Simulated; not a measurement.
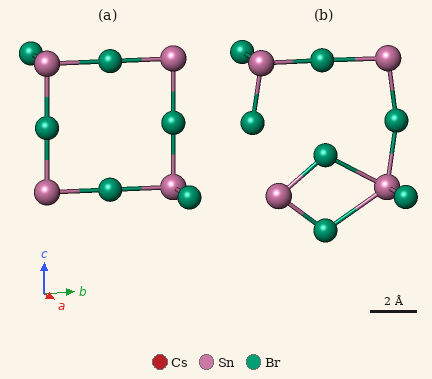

Left: perfect CsSnBr₃. Right: the same region with one point defect, after relaxing the atoms in a supercell of 40 sites. A ball-and-stick model of the atoms within 5.4 Å of one point, in a slice 4.2 Å thick across the line of sight, seen slightly off an axis.

Level of theory: DFT, PBEsol, PAW, plane waves. Set-up: plane-wave cutoff 420 eV; k-point mesh 1 × 1 × 1; mesh shifted by (0.25, 0.25, 0.25); collinear spin. Fermi-Dirac smearing of 0.01 eV. A uniform background neutralises the charged cell. The axes drawn are those of the host's conventional cell.

What kind of defect was made?

An extra bromine atom is put between the host's atoms (an interstitial).

The charge state of the cell is +1.

How does the lattice respond?

The Br atom starts with 4 Br at 2.87 to 2.88 Å, 2 Cs at 2.87 to 2.88 Å around its place and ends with 2 Sn at 2.74 to 3.24 Å. Of the host's atoms, a bromine atom moves furthest from its site, by 1.83 Å. The Br atom itself moves 1.31 Å from where it was put. The cell ends without a net magnetic moment.

Limits of the set-up: the cell is charged, on a uniform background, and energies carry no finite-size correction.

Cost: a run of the PBEsol relaxation behind this (41 atoms in its input) needed 53 s (wall time) on one NVIDIA GB300 GPU, with 8 threads of Arm Neoverse V2. Launch command: `dft run in.yaml --threads 8 --pin off --max-ram 118750MiB --runs-dir r --events-out ev --progress --plain --backend cuda --devices 0,`. The machine was shared, and the program was a development build.
